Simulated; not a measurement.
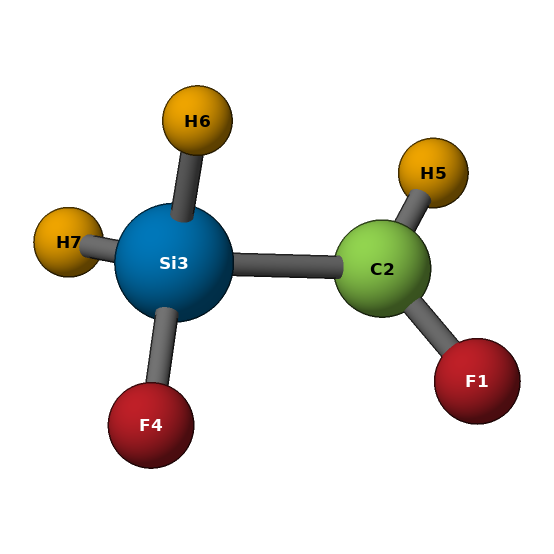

The questions are on Mulliken charges. State: charge +1, singlet. Computed geometry: PBE-D4/def2-SVP optimisation. No frequency run is at hand to confirm it as a minimum. Properties computed with RKS PBE-D4/def2-SVP.

### Which atom carries the highest charge (most positive or least negative)?

Si3 (0.66 e).

### And the lowest?

F4 (−0.22 e).

Give the Mulliken charges atom by atom.

```json
{"atom": "F1", "value (e)": "0.09"}
{"atom": "C2", "value (e)": "0.17"}
{"atom": "Si3", "value (e)": "0.66"}
{"atom": "F4", "value (e)": "−0.22"}
{"atom": "H5", "value (e)": "0.18"}
{"atom": "H6", "value (e)": "0.06"}
{"atom": "H7", "value (e)": "0.06"}
```

Mulliken values depend strongly on the basis set and can even reverse the polarity of a bond.

The run behind this (7 atoms in its input) took 11 s (wall time) on 2 threads of Arm Neoverse V1. The command was `dft run in.yaml --threads 2 --pin off --events-out ev --progress --plain --max-ram 4352MiB`. The host was shared, and the program was a development build.
